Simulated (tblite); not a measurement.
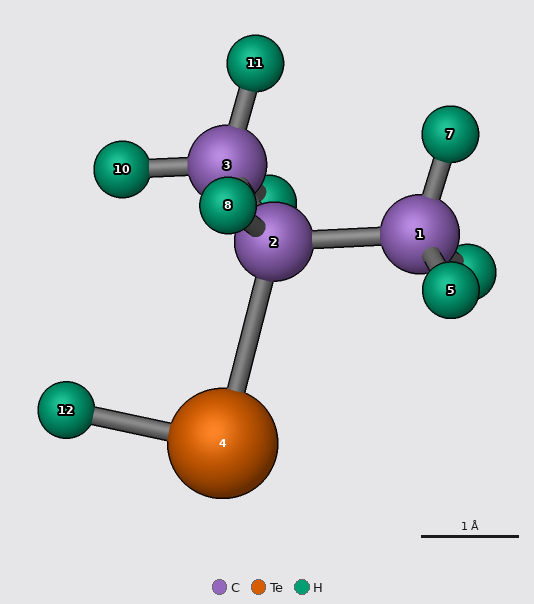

The input geometry (ball-and-stick view, seen at a tilt; atoms are numbered from 1 in the order of the input). Bond lengths as drawn: C–C 1.52 Å, C–H 1.09 Å, C–Te 2.17 Å and H–Te 1.66 Å.

**Run report: C3H8Te, frequency calculation**

System: C3H8Te.
Method: GFN1-xTB, R-SCC (tblite 0.8.0).

The geometry was optimised with GFN1-xTB.

Input (job.py)
```python
"""GFN1-xTB harmonic vibrations with ASE"""
import json
import numpy as np
from ase.io import read
from tblite.ase import TBLite
from ase.units import Hartree
from ase.units import Debye
from ase.vibrations import Infrared
from ase.thermochemistry import IdealGasThermo

mol = read("geom.xyz")
start = mol.get_positions()

mol.calc = TBLite(method="GFN1-xTB", multiplicity=1, accuracy=0.1, verbosity=0)
print(f"Energy: {mol.get_potential_energy() / Hartree:.6f} Eh")
print(f"Dipole: {np.linalg.norm(mol.get_dipole_moment()) / Debye:.4f} D")
for a, q in zip(mol, mol.get_charges()):
    print(f"{a.symbol}{a.index + 1} {q:+.4f}")
vib = Infrared(mol, delta=0.01, nfree=2)
vib.run()
vib.summary()
nvib = 3 * len(mol) - 6
keep = np.sort(np.argsort(np.abs(vib.get_energies()))[-nvib:])  # drop translations and rotations, keep imaginary modes
hnu = vib.get_energies()[keep]
thermo = IdealGasThermo(vib_energies=hnu, potentialenergy=mol.get_potential_energy(), atoms=mol, geometry="nonlinear",
                        symmetrynumber=1, spin=0.0, ignore_imag_modes=True)
G = thermo.get_gibbs_energy(temperature=373.15, pressure=101325.0)
H, S = thermo.get_enthalpy(373.15, verbose=False), thermo.get_entropy(373.15, 101325.0, verbose=False)
json.dump(dict(energy=mol.get_potential_energy(), forces=mol.get_forces().tolist(), dipole=mol.get_dipole_moment().tolist(), charges=mol.get_charges().tolist(),
               symbols=mol.get_chemical_symbols(), start=start.tolist(), final=mol.positions.tolist(), hnu=[[e.real, e.imag] for e in hnu], G=G, H=H, S=S, zpe=thermo.get_ZPE_correction(), intensities=vib.intensities[keep].tolist()), open("results.json", "w"))
```

File geom.xyz
```
12

C     -0.009319     0.780883    -1.235350
C      0.056715    -0.341845    -0.212984
C      0.595896     0.142179     1.123154
Te    -1.947341    -1.136739     0.015773
H     -0.399591     0.408334    -2.182234
H     -0.661315     1.581477    -0.884230
H      0.986040     1.196626    -1.409793
H      0.689641    -1.144621    -0.595475
H     -0.059156     0.905774     1.543286
H      0.657124    -0.685242     1.829756
H      1.595352     0.567619     1.000633
H     -1.427146    -2.329544     1.041464
```

Run on 1 thread of AMD EPYC (Zen 5), 192 GiB of memory available, shared host.

Command:
```bash
python job.py
```

Output
```
Energy: -14.432537 Eh
Dipole: 0.3904 D
C1 -0.0889
C2 -0.0159
C3 -0.0904
Te4 +0.0035
H5 +0.0242
H6 +0.0241
H7 +0.0271
H8 +0.0125
H9 +0.0210
H10 +0.0221
H11 +0.0276
H12 +0.0330
-------------------------------------
 Mode    Frequency        Intensity
  #    meV     cm^-1   (D/Å)^2 amu^-1
-------------------------------------
  0    1.2i      9.9i     0.0001
  1    0.6i      4.9i     0.0007
  2    0.4i      3.0i     0.0007
  3    0.0       0.0      0.0000
  4    0.0       0.1      0.0000
  5    0.0       0.1      0.0000
  6   10.8      87.3      0.0010
  7   25.8     208.0      0.0022
  8   26.4     212.8      0.0035
  9   27.6     222.4      0.0040
 10   31.4     253.2      0.0148
 11   47.0     379.3      0.0396
 12   69.2     558.3      0.2249
 13   79.8     643.3      0.3915
 14  115.1     928.1      0.0386
 15  116.2     936.8      0.1606
 16  121.2     977.9      0.0099
 17  126.2    1018.2      0.1198
 18  141.5    1141.5      0.0390
 19  144.7    1166.7      0.6220
 20  151.2    1219.2      1.0110
 21  163.6    1319.4      0.0039
 22  172.5    1391.3      0.5062
 23  173.3    1397.5      0.1774
 24  182.8    1474.2      0.1031
 25  183.1    1477.0      0.1775
 26  183.4    1479.6      0.1020
 27  184.0    1484.2      0.2260
 28  265.6    2142.2     11.1507
 29  374.0    3016.9      0.4918
 30  374.6    3021.7      0.5695
 31  375.9    3031.4      0.4861
 32  379.6    3061.4      0.1853
 33  379.7    3062.7      0.8173
 34  381.7    3078.3      0.2881
 35  381.9    3080.6      0.8548
-------------------------------------
Zero-point energy: 2.695 eV
Static dipole moment: 0.390 D
Maximum force on atom in `equilibrium`: 0.0039 eV/Å

Enthalpy components at T = 373.15 K:
===============================
Enthalpy components at T = 373.15 K:
===============================
E_pot               -392.729 eV
E_ZPE                  2.695 eV
Cv_trans (0->T)        0.048 eV
Cv_rot (0->T)          0.048 eV
Cv_vib (0->T)          0.160 eV
-------------------------------
U                   -389.778 eV
===============================
(C_v -> C_p)           0.032 eV
-------------------------------
H                   -389.745 eV
===============================

Entropy components at T = 373.15 K and P = 101325.0 Pa:
=================================================
{"":15s}{"S":13s}     {"T*S:13s}
S_trans (1 bar)    0.0018417 eV/K        0.687 eV
S_rot              0.0011889 eV/K        0.444 eV
S_elec             0.0000000 eV/K        0.000 eV
S_vib              0.0007823 eV/K        0.292 eV
S (1 bar -> P)    -0.0000011 eV/K       -0.000 eV
-------------------------------------------------
S                  0.0038118 eV/K        1.422 eV
=================================================

Free energy components at T = 373.15 K and P = 101325.0 Pa:
=======================
    H       -389.745 eV
 -T*S         -1.422 eV
-----------------------
    G       -391.168 eV
=======================
```

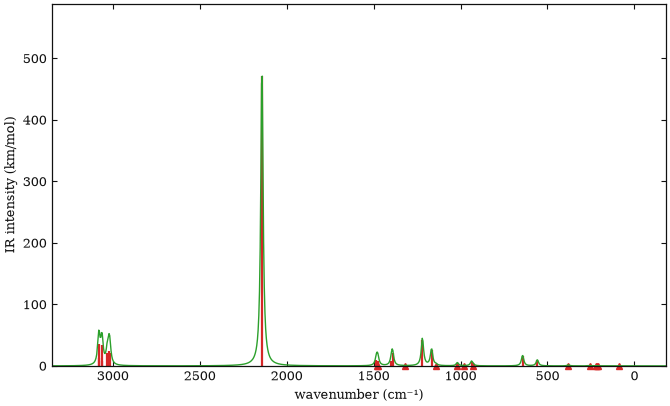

Harmonic infrared spectrum, unscaled: sticks (degenerate modes added up, dark ones marked on the axis) with a Lorentzian envelope of 16 cm⁻¹ full width, scaled to the tallest stick. 30 modes from 87 to 3081 cm⁻¹, none imaginary. The strongest line is at 2142 cm⁻¹ (471 km/mol).

Summary

```tsv
quantity	value
outcome	converged
total energy	−14.432537 hartree
largest force	0.004 eV/Å
zero-point energy	0.099035 hartree
dipole moment	0.39 D
wavenumbers, lowest and highest	87 and 3081 cm⁻¹
wall time	1.2 s
peak memory	0.12 GiB
```
